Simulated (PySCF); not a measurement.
## C$_{8}$H$_{20}$O$_{2}$Si: excited-state calculation

- system: C$_{8}$H$_{20}$O$_{2}$Si (SiEt2(OEt)2), SMILES CCO[Si](CC)(CC)OCC
- method: TDDFT B3LYP/def2-SVPD, vertical, gas phase, core orbitals frozen in the response (PySCF 2.14.0)

The geometry comes from this level: PBE0-D3(BJ)/def2-SVP. It belongs to a series of runs on one base structure; here: two ligands: Cl to OEt.

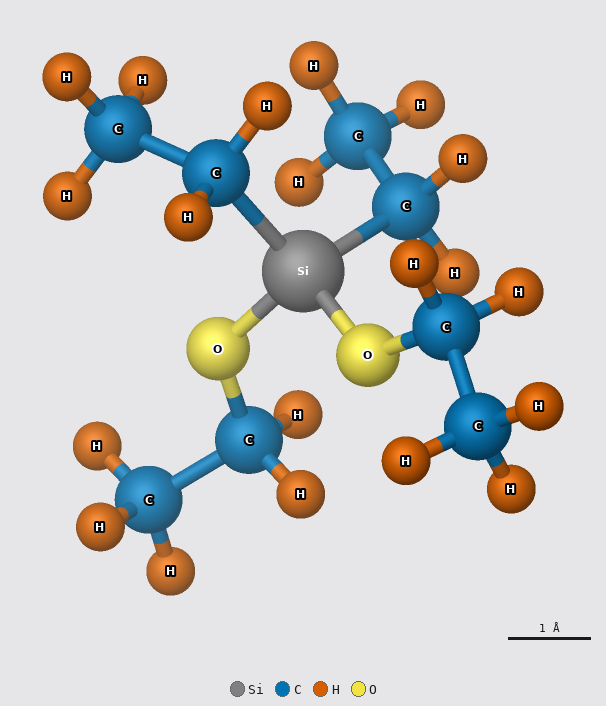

Figure 1. The input geometry (ball-and-stick view, seen at a tilt).

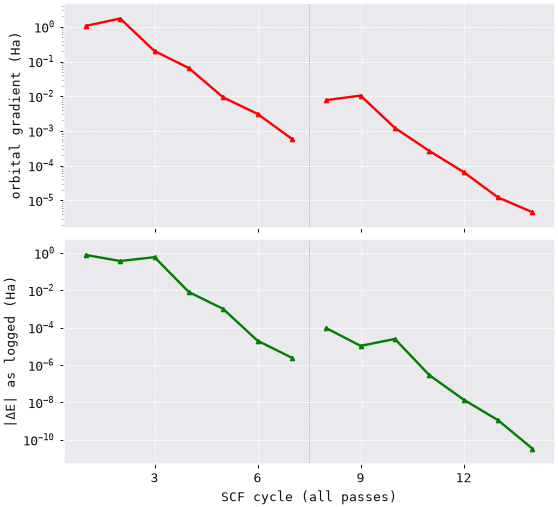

Figure 2. Convergence of the self-consistent field: orbital gradient and size of the energy change against the SCF cycle. The dotted line marks the change from a coarse to the final integration grid. The first 7 cycles use a coarse grid, the final grid takes over at cycle 8, and the field converges after 14 cycles in all.

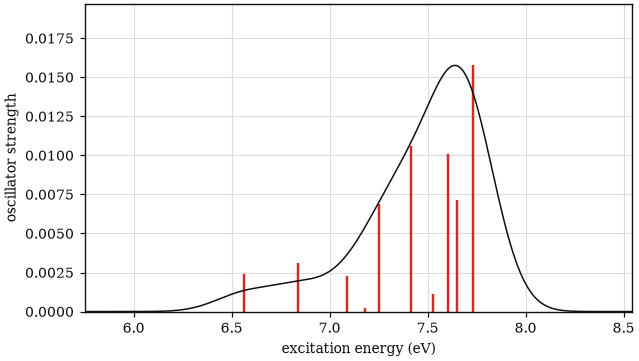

Figure 3. Computed excitations as sticks (degenerate states added up, dark ones marked on the axis), with a Gaussian envelope of 0.35 eV full width at half maximum, scaled to the tallest. Of the 10 states the lowest lies at 6.56 eV (f = 0.002); the strongest line is at 7.73 eV, or 160 nm (f = 0.016).

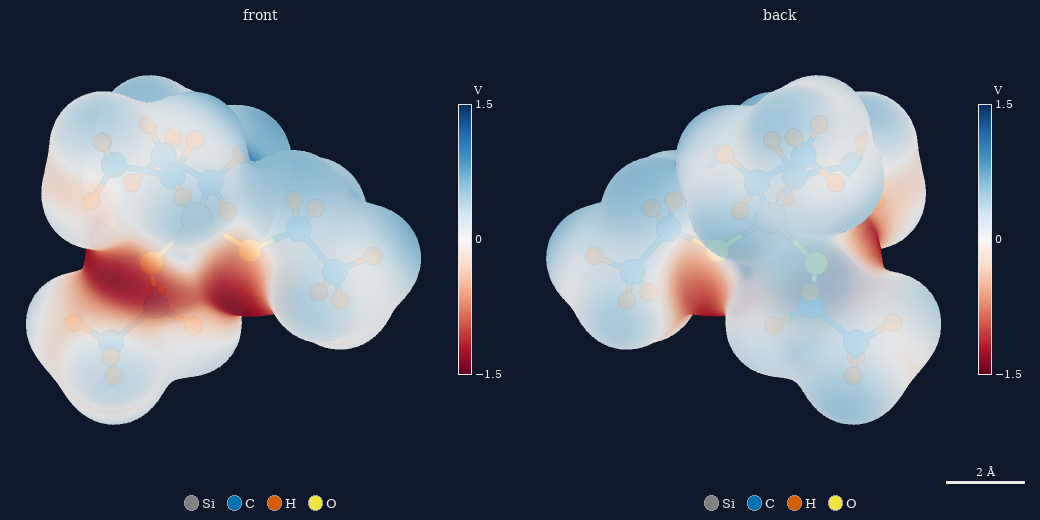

Figure 4. The molecular electrostatic potential painted on the density surface at 0.002 e/bohr³, seen at a tilt and from behind; the colour scale runs from red (negative) to blue (positive).

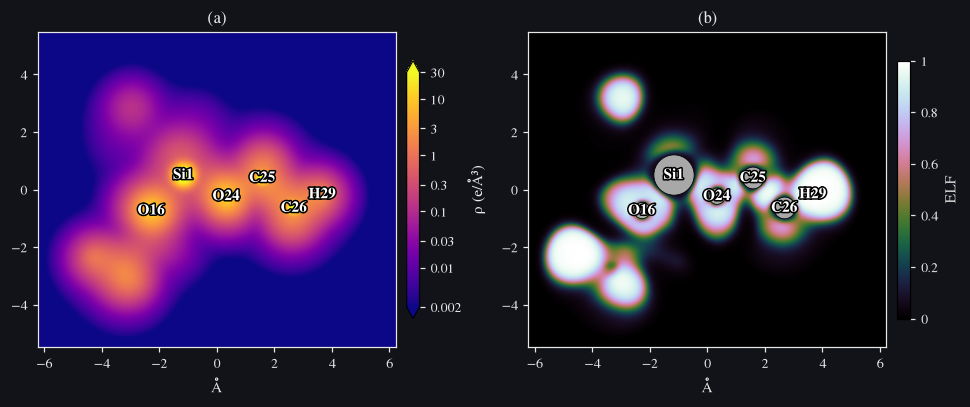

Figure 5. (a) electron density; (b) ELF on the plane of atoms O24, C25 and C26. Grey discs, where drawn, cover atomic cores. The section cuts through Si, O, C and H sites. C–O (1.40 Å): ρ is about 2.1 e/Å³ halfway, with its minimum of 1.7 e/Å³ about 0.5 Å from C; the ELF peaks at about 0.90 between the atoms (a shared but strongly polarised pair). Si–O (1.66 Å): ρ at the midpoint is about 1.1 e/Å³; the ELF peaks at about 0.90 between the atoms (a shared but strongly polarised pair).

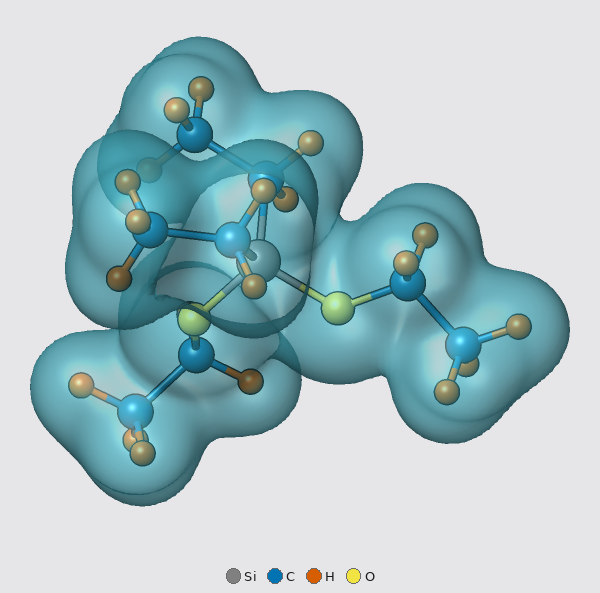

Figure 6. Isosurface of the electron density at 0.05 e/Å³ (cyan), seen at an oblique angle. At this value the surface is in one piece. On the grid the lowest density along these lines, outside the cores, is 1.7 e/Å³ (C–O, 1.40 Å), 1.7 e/Å³ (C–C, 1.51 Å), 0.93 e/Å³ (Si–O, 1.66 Å) and 0.83 e/Å³ (C–Si, 1.87 Å).

The input that produced these results follows, with the program's output.

Input file
```
{"job": {"kind": "uv", "xc": "B3LYP", "basis": "def2-SVPD", "ip": false, "nstates": 10}, "charge": 0, "multiplicity": 1}
Si     0.189827    -0.070707     0.253203
C      0.260282     0.128937     2.113467
C      0.237488     1.571925     2.614721
H      1.147887    -0.405552     2.496600
H     -0.612248    -0.422235     2.507475
H      0.204704     1.620159     3.714564
H      1.126593     2.134260     2.289955
H     -0.641277     2.106112     2.223660
C      1.840925     0.110886    -0.622521
C      2.509063     1.474280    -0.458120
H      1.663199    -0.106733    -1.691012
H      2.512611    -0.693137    -0.271006
H      3.438259     1.552800    -1.044389
H      1.842161     2.288835    -0.781897
H      2.771336     1.673767     0.592820
O     -0.883897     1.076717    -0.285254
C     -1.331582     1.193170    -1.613835
C     -2.455363     2.200720    -1.680150
H     -0.499695     1.513471    -2.272046
H     -1.676176     0.211164    -1.986858
H     -2.817447     2.316496    -2.713056
H     -3.296562     1.877730    -1.048684
H     -2.114752     3.182189    -1.317388
O     -0.476197    -1.544854    -0.163555
C      0.052613    -2.814231     0.110523
C     -0.917847    -3.876220    -0.352234
H      1.027278    -2.949383    -0.399322
H      0.245104    -2.931434     1.195558
H     -0.526906    -4.884500    -0.147476
H     -1.882914    -3.761822     0.163530
H     -1.097899    -3.783532    -1.433785
```

The first line tells a small driver script what to run in PySCF; the rest is the geometry in Å.

Launch command:
```bash
OMP_NUM_THREADS=2 python <driver script> task.json out
```

What the program printed
```
coarse grid: 24888 points
cycle   1  E = -756.1876751334  dE =  7.882e-01  |g| = 1.060e+00  |ddm| = 1.056e+01
cycle   2  E = -755.8156118489  dE =  3.721e-01  |g| = 1.729e+00  |ddm| = 4.051e+00
cycle   3  E = -756.4162580011  dE = -6.006e-01  |g| = 2.003e-01  |ddm| = 2.616e+00
cycle   4  E = -756.4243786819  dE = -8.121e-03  |g| = 6.462e-02  |ddm| = 4.044e-01
cycle   5  E = -756.4253899627  dE = -1.011e-03  |g| = 9.248e-03  |ddm| = 1.211e-01
cycle   6  E = -756.4254099917  dE = -2.003e-05  |g| = 3.095e-03  |ddm| = 3.121e-02
cycle   7  E = -756.4254124523  dE = -2.461e-06  |g| = 5.918e-04  |ddm| = 6.589e-03
final grid: 231448 points
cycle   8  E = -756.5594093533  dE = -9.540e-05  |g| = 7.712e-03  |ddm| = 2.928e-01
cycle   9  E = -756.5593986991  dE =  1.065e-05  |g| = 1.043e-02  |ddm| = 3.262e-02
cycle  10  E = -756.5594237333  dE = -2.503e-05  |g| = 1.222e-03  |ddm| = 1.548e-02
cycle  11  E = -756.5594240249  dE = -2.916e-07  |g| = 2.666e-04  |ddm| = 2.127e-03
cycle  12  E = -756.5594240390  dE = -1.406e-08  |g| = 6.549e-05  |ddm| = 7.802e-04
cycle  13  E = -756.5594240401  dE = -1.125e-09  |g| = 1.218e-05  |ddm| = 3.316e-04
cycle  14  E = -756.5594240401  dE = -3.388e-11  |g| = 4.598e-06  |ddm| = 4.483e-05
converged SCF energy = -756.5594240401

Static polarisability (au): isotropic 131.486, principal 124.240 130.648 139.571

Singlet excitations
state   eV       nm        f      main configurations
  1   6.5621    188.9   0.00239   H->L 0.97
  2   6.8404    181.3   0.00312   H->L+1 0.89
  3   7.0878    174.9   0.00229   H-1->L 0.55, H->L+2 0.32
  4   7.1821    172.6   0.00020   H->L+2 0.59, H-1->L 0.33
  5   7.2537    170.9   0.00689   H->L+3 0.87
  6   7.4147    167.2   0.01061   H-1->L+1 0.86
  7   7.5292    164.7   0.00115   H->L+4 0.50, H-1->L+2 0.28, H-2->L 0.10
  8   7.6053    163.0   0.01006   H->L+4 0.32, H-1->L+2 0.30, H-2->L 0.21
  9   7.6503    162.1   0.00714   H-2->L 0.54, H-1->L+2 0.26
 10   7.7328    160.3   0.01576   H-3->L 0.47, H-1->L+3 0.18, H-2->L+1 0.10

Triplet excitations (Tamm-Dancoff, eV): 6.4633 6.7407 6.9977 7.1389
```

Summary

| quantity | value |
| --- | --- |
| outcome | converged |
| total energy | −756.559424 hartree |
| HOMO | −7.11 eV |
| LUMO | 0.27 eV |
| dipole moment | 1.39 D |
| mean polarisability | 131.49 a.u. |
| lowest singlet excitation | 6.56 eV |
| hardware | 2 CPU threads, shared host |
| wall time | 3.3 min (CPU time 7.4 min) |
| peak memory | 2.3 GiB |

Hardware used: 2 threads of AMD EPYC 7R43. The machine was shared with other jobs.
